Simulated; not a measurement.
CH₆SSi (SMILES CS[SiH3])

```xyz
9

C    -0.7057    1.0405   -0.9256
S     1.0109    0.4134   -0.6780
Si    1.3648   -0.3858   -2.6488
H    -1.4044    0.2163   -1.1702
H    -0.7415    1.8122   -1.7198
H    -1.0151    1.4993    0.0327
H     2.7605   -0.9379   -2.6284
H     1.2468    0.6844   -3.7039
H     0.3826   -1.4780   -2.9880
```

Computed with RKS revPBE-D4/def2-SVP.

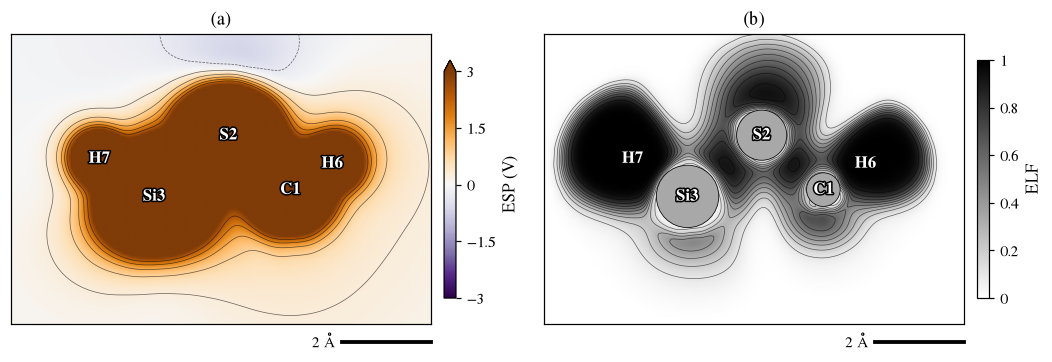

Figure 1. (a) molecular electrostatic potential; (b) electron localisation function on the plane of atoms S2, Si3 and H7. Grey discs cover the atomic cores in the ELF map.

Question: What do the fields say about this system?

Answer:
- Atoms in the plane: C, S, Si and H.
- C–S (1.84 Å): the ELF peaks at about 0.90 between the atoms; a covalent bond.
- Si–S (2.16 Å): the ELF peaks at about 0.90 between the atoms, as expected for localised, covalent bonding.
- C–H (1.11 Å): the ELF climbs to about 1 towards the hydrogen, as it does in any bond to H: a covalent bond by its length.
- Si–H (1.50 Å): the ELF climbs to about 1 towards the hydrogen.
- The ELF also peaks beside S2, away from the bonds: lone-pair regions.
- In this plane, outside the dense part of the molecule, the potential is most negative (−0.6 V) near S2.

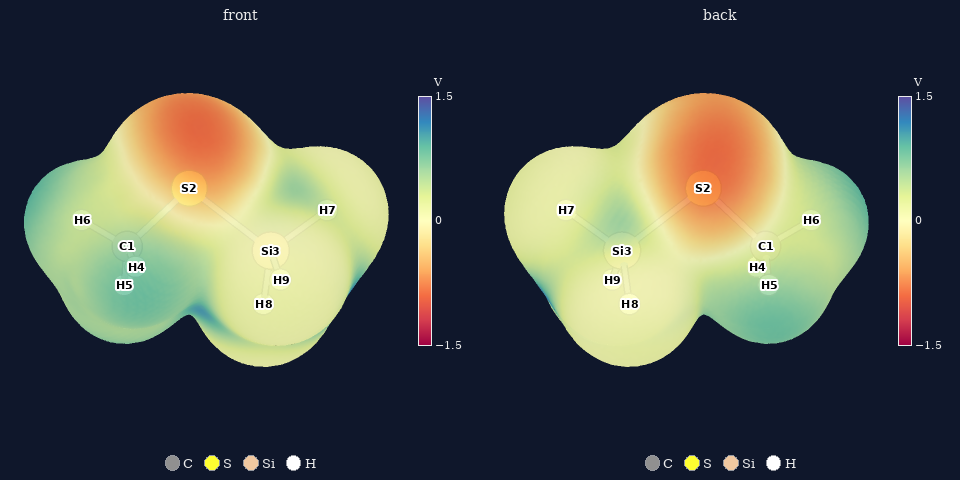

Figure 2. The electrostatic potential painted on the density surface at 0.002 e/bohr³, seen from the front and from behind; red is negative and blue positive.

Question: Describe the electrostatic potential map.

Answer: The most negative region (about −0.9 V) lies over S2, the most positive (about +1.2 V) over Si3.

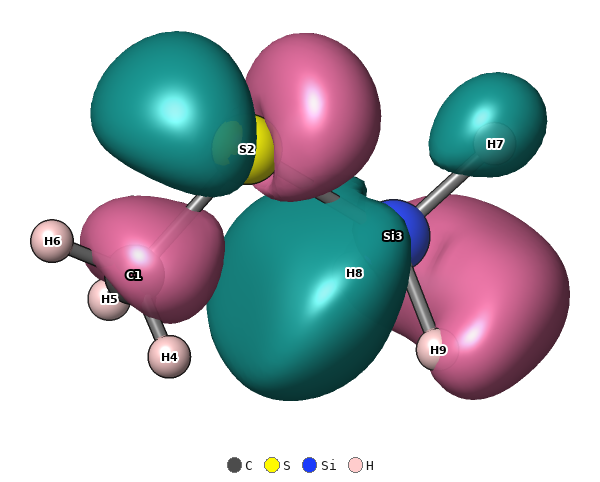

Figure 3. The LUMO at ±0.1 Å⁻³ᐟ² (teal and pink are the two phases), seen at a tilt.

Question: What is the character of this orbital?

Answer: Its weight (Hirshfeld) is mainly on Si3 (about 35 %), S2 (about 30 %) and C1 (about 10 %). Its energy is −0.36 eV.

Time and hardware: the revPBE-D4/def2-SVP relaxation behind this (9 atoms in its input) took 15 s (wall time) on one thread of Arm Neoverse V1. Launch command: `dft run input.yaml --threads 1 --pin off --max-ram 2048MiB --backend cpu --events-out ev --progress --plain --runs-dir out`. The host was shared, so the time is rough. The program was a development build.
